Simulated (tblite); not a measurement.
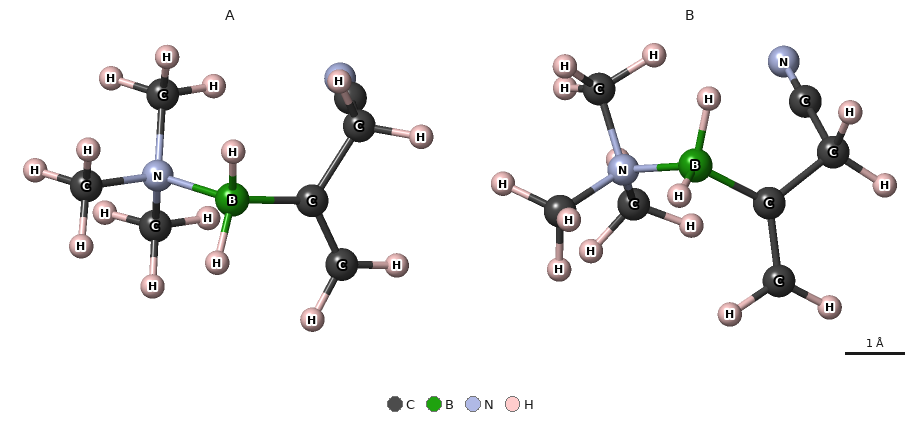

Two geometries of C$_{7}$H$_{15}$BN$_{2}$, drawn at one scale. One is the start of a relaxation, the other its converged end. A ball-and-stick model, seen at a tilt.

These are results of tblite 0.8.0, GFN2-xTB geometry optimisation, gas phase, not measurements. 

Which geometry has the lower energy?

Answer. Structure A is the relaxed one. The atom that moves furthest after the best rigid fit is an H atom (1.85 Å). Largest moves by element: H 1.85 Å, C 0.74 Å, B 0.60 Å, N 0.45 Å. Near-neighbour distances that change, for instance: B–N 1.532 → 1.662 Å, C–N 1.412 → 1.461 Å, B–C 1.563 → 1.611 Å, C–C 1.468 → 1.434 Å. Among the angles between lasting bonds that change: N–C–H 117.7° → 109.4°, H–C–H 123.4° → 115.4°, H–B–H 104.5° → 112.4°. Groups turn about C–N by about 60°, B–N by about 55°, C–C by about 40°. Over 204 geometry steps the energy falls by 35.0 kcal/mol.

The GFN2-xTB geometry optimisation behind this (25 atoms in its input) took 3.3 s of wall time on one thread of Arm Neoverse N1, with a peak memory of 0.18 GiB. The host was shared with other jobs, which can slow a run.
